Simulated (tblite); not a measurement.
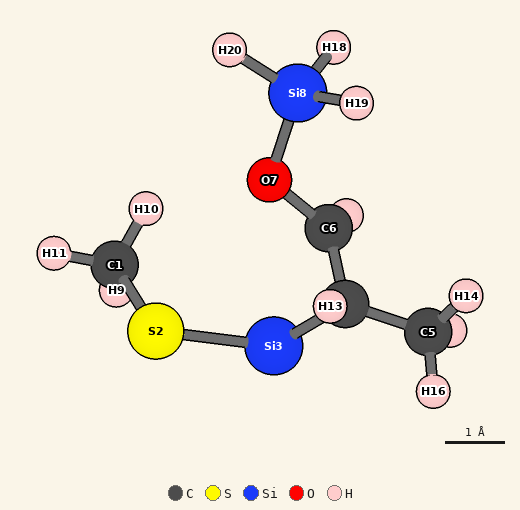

The structure as given in the input (ball-and-stick view, seen at a tilt; atoms are numbered from 1 in the order of the input).

Geometry relaxation, with input and output: C₄H₁₂OSSi₂ (part 1 of 2)

C₄H₁₂OSSi₂, computed with GFN2-xTB geometry optimisation, gas phase (tblite 0.8.0).

It belongs to a series of runs on one base structure; here: C replaced by Si.

**Input file**
```
{"job": {"kind": "relax", "xc": "GFN2-xTB", "basis": "xTB"}, "charge": 0, "multiplicity": 1}
C      2.201600     2.144400    -0.959400
S      1.129200     1.339000    -2.182900
Si     1.031200    -0.690600    -1.465800
C     -0.572300    -1.162700    -0.862700
C     -0.906000    -2.627300    -0.766600
C     -0.231900    -0.503600     0.410200
O     -0.603300     0.892400     0.547500
Si    -1.674800     1.272700     1.766300
H      3.188400     1.680200    -0.937600
H      1.752600     2.104600     0.047000
H      2.309900     3.196500    -1.237400
H      2.278500    -1.147900    -0.834000
H     -1.394800    -0.699200    -1.389000
H     -1.856700    -2.762700    -0.258200
H     -0.152000    -3.192000    -0.224600
H     -1.012800    -3.060300    -1.761900
H      0.507600    -0.925100     1.095100
H     -1.135600     0.815200     3.069500
H     -2.983000     0.597800     1.524800
H     -1.881100     2.739000     1.813000
```

The first line tells a small driver script what to run in tblite; the rest is the geometry in Å.

Launch command:
```bash
OMP_NUM_THREADS=1 python <driver script> task.json out
```

**The program's output**
```
step      E/eV     max force
  0    -691.75197    3.521
  1    -692.05182    1.452
  2    -692.17160    1.230
  3    -692.27618    1.185
  4    -692.38275    1.389
  5    -692.47070    1.625
  6    -692.59292    1.574
  7    -692.73930    1.532
  8    -692.82418    1.499
  9    -692.89233    0.602
 10    -692.93243    0.484
 11    -692.96978    0.506
 12    -692.99304    0.531
 13    -693.01277    0.372
 14    -693.03417    0.368
 15    -693.05459    0.415
 16    -693.07197    0.360
 17    -693.08338    0.264
 18    -693.08910    0.179
 19    -693.09312    0.219
 20    -693.09736    0.179
 21    -693.10219    0.242
 22    -693.10672    0.208
 23    -693.11054    0.191
 24    -693.11404    0.193
 25    -693.11748    0.141
 26    -693.12049    0.151
 27    -693.12286    0.115
 28    -693.12466    0.122
 29    -693.12635    0.089
 30    -693.12825    0.113
 31    -693.13004    0.090
 32    -693.13133    0.094
 33    -693.13226    0.063
 34    -693.13321    0.082
 35    -693.13434    0.107
 36    -693.13546    0.096
 37    -693.13630    0.056
 38    -693.13694    0.056
 39    -693.13757    0.066
 40    -693.13819    0.088
 41    -693.13871    0.077
 42    -693.13914    0.049
 43    -693.13963    0.063
 44    -693.14034    0.102
 45    -693.14133    0.111
 46    -693.14234    0.089
 47    -693.14319    0.062
 48    -693.14388    0.065
 49    -693.14454    0.067
 50    -693.14524    0.074
 51    -693.14588    0.066
 52    -693.14642    0.062
 53    -693.14704    0.072
 54    -693.14789    0.083
 55    -693.14898    0.081
 56    -693.15016    0.082
 57    -693.15123    0.065
 58    -693.15213    0.056
 59    -693.15294    0.064
 60    -693.15377    0.063
 61    -693.15463    0.065
 62    -693.15543    0.085
 63    -693.15612    0.075
 64    -693.15681    0.067
 65    -693.15747    0.043
 66    -693.15789    0.055
 67    -693.15851    0.067
 68    -693.15904    0.057
 69    -693.15959    0.056
 70    -693.16015    0.061
 71    -693.16072    0.053
 72    -693.16113    0.040
 73    -693.16138    0.033
 74    -693.16158    0.031
 75    -693.16183    0.043
 76    -693.16215    0.045
 77    -693.16250    0.041
 78    -693.16281    0.044
 79    -693.16314    0.046
 80    -693.16356    0.054
 81    -693.16412    0.063
 82    -693.16468    0.067
 83    -693.16512    0.054
 84    -693.16541    0.038
 85    -693.16566    0.038
 86    -693.16595    0.042
 87    -693.16628    0.044
 88    -693.16656    0.038
 89    -693.16679    0.031
 90    -693.16701    0.041
 91    -693.16726    0.038
 92    -693.16757    0.047
 93    -693.16793    0.059
 94    -693.16829    0.050
 95    -693.16857    0.047
 96    -693.16880    0.048
 97    -693.16903    0.042
 98    -693.16930    0.037
 99    -693.16952    0.025
100    -693.16966    0.028
101    -693.16975    0.022
102    -693.16988    0.030
103    -693.17007    0.039
104    -693.17034    0.042
105    -693.17061    0.050
106    -693.17086    0.045
107    -693.17111    0.035
108    -693.17137    0.039
109    -693.17160    0.028
110    -693.17175    0.025
111    -693.17186    0.025
112    -693.17198    0.029
113    -693.17217    0.032
114    -693.17235    0.028
115    -693.17245    0.016
116    -693.17251    0.015
117    -693.17257    0.016
118    -693.17266    0.022
119    -693.17277    0.026
120    -693.17289    0.024
121    -693.17301    0.024
122    -693.17317    0.025
123    -693.17335    0.029
124    -693.17354    0.032
125    -693.17370    0.033
126    -693.17386    0.033
127    -693.17400    0.024
128    -693.17412    0.022
129    -693.17421    0.029
130    -693.17428    0.025
131    -693.17438    0.026
132    -693.17458    0.031
133    -693.17470    0.027
134    -693.17483    0.028
135    -693.17492    0.023
136    -693.17503    0.028
137    -693.17512    0.023
138    -693.17519    0.016
139    -693.17523    0.012
140    -693.17524    0.012
141    -693.17526    0.013
142    -693.17529    0.012
143    -693.17531    0.011
144    -693.17533    0.011
145    -693.17535    0.012
146    -693.17537    0.013
147    -693.17540    0.015
148    -693.17543    0.014
149    -693.17545    0.009
```

**Trajectory as extended XYZ (Å, eV, eV/Å), 11 of the 150 frames kept, from step=0 to step=149**
```
20
Properties=species:S:1:pos:R:3:forces:R:3 step=0 energy=-691.75197
C     2.2016    2.1444   -0.9594    0.1020   0.3190   0.6880
S     1.1292    1.3390   -2.1829    0.1730  -0.2090   0.0290
Si    1.0312   -0.6906   -1.4658    3.0200   1.4400  -0.8260
C    -0.5723   -1.1627   -0.8627   -2.9170  -1.1810   1.5790
C    -0.9060   -2.6273   -0.7666   -0.1090  -0.6320  -0.0690
C    -0.2319   -0.5036    0.4102    0.4590   1.6160  -0.9160
O    -0.6033    0.8924    0.5475   -0.1010  -1.6380   0.9570
Si   -1.6748    1.2727    1.7663   -0.0740  -0.0190  -0.1970
H     3.1884    1.6802   -0.9376   -0.1720  -0.0230  -0.1010
H     1.7526    2.1046    0.0470    0.0650  -0.0950  -0.5010
H     2.3099    3.1965   -1.2374   -0.0980  -0.2810  -0.1010
H     2.2785   -1.1479   -0.8340   -0.3030   0.0780  -0.1460
H    -1.3948   -0.6992   -1.3890   -0.1150   0.5270   0.0270
H    -1.8567   -2.7627   -0.2582   -0.0610   0.0110   0.1370
H    -0.1520   -3.1920   -0.2246    0.0610   0.0430   0.0040
H    -1.0128   -3.0603   -1.7619    0.1120   0.0080   0.0340
H     0.5076   -0.9251    1.0951   -0.7480   0.3350  -0.0470
H    -1.1356    0.8152    3.0695   -0.0480   0.0380  -0.3060
H    -2.9830    0.5978    1.5248    0.4510   0.1370   0.0360
H    -1.8811    2.7390    1.8130    0.3040  -0.4740  -0.2800
20
Properties=species:S:1:pos:R:3:forces:R:3 step=15 energy=-693.05459
C     2.2221    2.1882   -0.9667    0.0200   0.0330   0.0360
S     1.2542    1.3810   -2.2818   -0.0220  -0.3800   0.1660
Si    1.0761   -0.4684   -1.2118    0.2810   0.0800  -0.1790
C    -0.6390   -1.1669   -0.8843   -0.2150  -0.0890   0.0810
C    -0.9316   -2.6430   -0.7449    0.0120  -0.0330   0.0060
C    -0.0443   -0.3907    0.3073    0.1590  -0.0290  -0.1440
O    -0.6258    0.8265    0.6273    0.0100  -0.0170  -0.1010
Si   -1.6900    1.1963    1.7828    0.0060   0.0500  -0.0860
H     3.1934    1.7038   -0.9200    0.0280   0.1360   0.0460
H     1.6971    2.0844   -0.0208    0.0240   0.1000  -0.0680
H     2.3233    3.2341   -1.2347    0.0410  -0.0050   0.0080
H     2.3209   -1.2160   -1.0178   -0.2200   0.0530  -0.1870
H    -1.4716   -0.6342   -1.3333    0.0270   0.0580  -0.0620
H    -1.8712   -2.8133   -0.2154    0.0690   0.1010   0.0460
H    -0.1372   -3.1504   -0.2011    0.0070   0.0480  -0.0040
H    -1.0270   -3.1146   -1.7240    0.0580   0.0810   0.0320
H     0.2070   -0.9847    1.1754   -0.1110  -0.1680   0.1690
H    -1.1656    0.7814    3.0714    0.0550  -0.1080   0.2870
H    -2.9783    0.5655    1.5563   -0.2210  -0.1250  -0.0010
H    -1.7180    2.6320    1.6296   -0.0070   0.2140  -0.0420
20
Properties=species:S:1:pos:R:3:forces:R:3 step=30 energy=-693.12825
C     2.2464    2.2427   -0.9628    0.0030   0.0170   0.0090
S     1.3347    1.3164   -2.2406   -0.0240  -0.0660  -0.0450
Si    1.0997   -0.5124   -1.1827   -0.0240   0.0240  -0.0240
C    -0.6519   -1.1471   -0.8951   -0.0230  -0.0890  -0.0660
C    -0.9274   -2.6217   -0.7339   -0.0100  -0.0170   0.0040
C    -0.0479   -0.4317    0.3245    0.0000   0.0110  -0.0330
O    -0.5971    0.7974    0.6594   -0.0170   0.0620   0.0250
Si   -1.6951    1.1854    1.7856   -0.0160   0.0050   0.0270
H     3.2361    1.8135   -0.8465    0.0260   0.0410  -0.0070
H     1.7009    2.2032   -0.0267   -0.0380   0.0460  -0.0110
H     2.3138    3.2629   -1.3227    0.0450   0.0360   0.0420
H     2.2663   -1.3753   -1.2111   -0.0570  -0.0270   0.0410
H    -1.4735   -0.6035   -1.3533    0.0280  -0.0060   0.0300
H    -1.8455   -2.7871   -0.1687    0.0140   0.0310  -0.0090
H    -0.1084   -3.0965   -0.1958   -0.0260  -0.0160  -0.0420
H    -1.0328   -3.1104   -1.7020    0.0090   0.0380   0.0350
H     0.1050   -1.0727    1.1860    0.0500  -0.0570   0.0820
H    -1.2097    0.7716    3.1101   -0.0200   0.0180  -0.0300
H    -3.0004    0.5467    1.5721    0.0700   0.0120  -0.0280
H    -1.7184    2.6296    1.5975    0.0110  -0.0630   0.0000
20
Properties=species:S:1:pos:R:3:forces:R:3 step=45 energy=-693.14133
C     2.2476    2.2877   -0.9706   -0.0130  -0.0210  -0.0050
S     1.3991    1.2934   -2.2539    0.0530   0.0710   0.0240
Si    1.0980   -0.5160   -1.1865   -0.0350  -0.0830   0.0650
C    -0.6522   -1.1499   -0.8806   -0.0220   0.0050   0.0210
C    -0.9426   -2.6240   -0.7364   -0.0140   0.0280   0.0000
C    -0.0266   -0.4477    0.3363    0.0070  -0.0070   0.0230
O    -0.5580    0.7876    0.6865    0.0210  -0.0390  -0.0070
Si   -1.6872    1.1710    1.7825    0.0350  -0.0160  -0.0170
H     3.2396    1.8822   -0.7935   -0.0340   0.0080  -0.0220
H     1.6610    2.2799   -0.0580   -0.0250   0.0060  -0.0400
H     2.3229    3.2978   -1.3620   -0.0090  -0.0450   0.0050
H     2.1959   -1.4625   -1.1895    0.0430   0.0040  -0.0160
H    -1.4807   -0.5940   -1.3081    0.0070   0.0090  -0.0090
H    -1.8512   -2.7816   -0.1541    0.0120   0.0170  -0.0020
H    -0.1223   -3.1266   -0.2264   -0.0160   0.0180  -0.0450
H    -1.0800   -3.0881   -1.7118    0.0110   0.0080   0.0240
H     0.1405   -1.0969    1.1936    0.0210   0.0300  -0.0040
H    -1.2417    0.7747    3.1225   -0.0060  -0.0090   0.0160
H    -2.9688    0.5129    1.5196   -0.0120   0.0080  -0.0120
H    -1.6985    2.6109    1.5838   -0.0230   0.0080   0.0010
20
Properties=species:S:1:pos:R:3:forces:R:3 step=60 energy=-693.15377
C     2.1951    2.3083   -0.9932   -0.0110   0.0150   0.0230
S     1.5130    1.2107   -2.2836   -0.0260  -0.0350   0.0100
Si    1.1409   -0.5617   -1.1647    0.0270  -0.0070   0.0230
C    -0.6289   -1.1269   -0.8285    0.0420   0.0460  -0.0090
C    -0.9868   -2.5885   -0.7385    0.0020   0.0120   0.0020
C     0.0525   -0.4717    0.3847    0.0200   0.0190   0.0190
O    -0.4411    0.7726    0.7643   -0.0030  -0.0190   0.0100
Si   -1.6600    1.1389    1.7698   -0.0050  -0.0030  -0.0240
H     3.1682    1.9483   -0.6772    0.0070  -0.0310  -0.0100
H     1.5087    2.3533   -0.1565   -0.0420  -0.0170   0.0250
H     2.2929    3.2874   -1.4481    0.0050   0.0270  -0.0180
H     2.2209   -1.5319   -1.1913   -0.0250   0.0130   0.0010
H    -1.4343   -0.5113   -1.2168   -0.0220  -0.0180  -0.0370
H    -1.8640   -2.7429   -0.1114   -0.0180   0.0390   0.0350
H    -0.1620   -3.1584   -0.3173    0.0070   0.0010   0.0080
H    -1.2056   -2.9841   -1.7278   -0.0030  -0.0230  -0.0160
H     0.2230   -1.1314    1.2336    0.0120   0.0030  -0.0380
H    -1.3147    0.7383    3.1394   -0.0260   0.0050  -0.0360
H    -2.9140    0.4830    1.3893    0.0120  -0.0250   0.0140
H    -1.7088    2.5787    1.5671    0.0460  -0.0030   0.0170
```

The GFN2-xTB geometry optimisation behind this (20 atoms in its input) took 0.93 s on one thread of AMD EPYC 9R45, with a peak memory of 0.18 GiB. The host was shared with other jobs.
